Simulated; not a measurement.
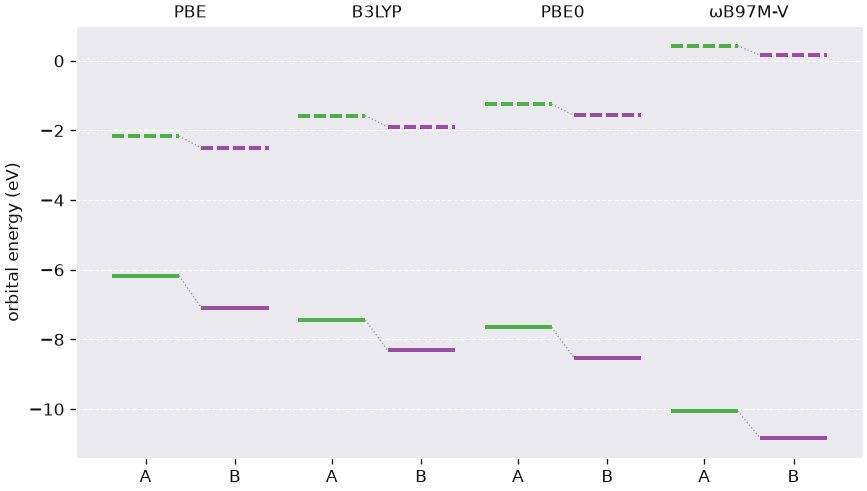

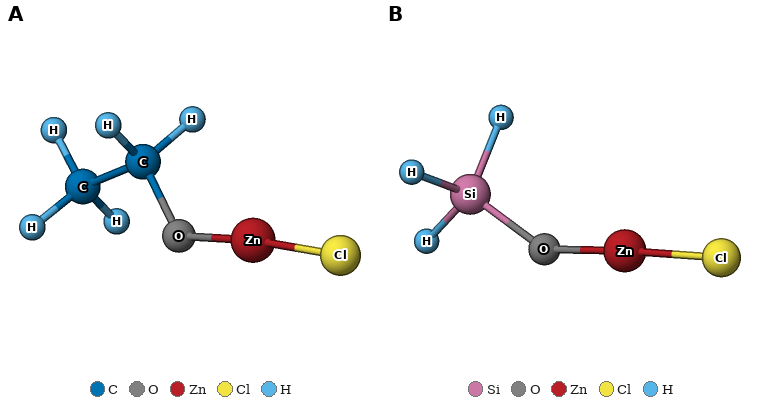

One change: A, C₂H₅ClOZn (SMILES CC[O][Zn][Cl]), becomes B, ZnSiH₃OCl (SMILES [SiH3][O][Zn][Cl]). C₂H₅ on O is replaced by SiH₃. HOMO (solid) and LUMO (dashed) computed in def2-TZVPP at PBE0-D4/def2-TZVP geometries, both minima by their frequencies, gas phase. Empty levels above zero depend strongly on the basis.

What does the change do to HOMO and LUMO?

PBE: the HOMO falls by 0.93 eV, the LUMO falls by 0.34 eV, and the separation goes from 4.01 to 4.60 eV. B3LYP: the HOMO falls by 0.87 eV, the LUMO falls by 0.32 eV, and the separation goes from 5.87 to 6.42 eV. PBE0: the HOMO falls by 0.87 eV, the LUMO falls by 0.32 eV, and the separation goes from 6.41 to 6.95 eV. ωB97M-V: the HOMO falls by 0.78 eV, the LUMO falls by 0.28 eV, and the separation goes from 10.49 to 10.99 eV.

Do the functionals agree on the effect?

They agree on the direction for both levels; the HOMO shift lies between −0.93 and −0.78 eV and the LUMO shift between −0.34 and −0.28 eV, while the separations themselves differ by up to 6.5 eV between functionals.

Known limits of this run: one conformer of each flexible molecule.
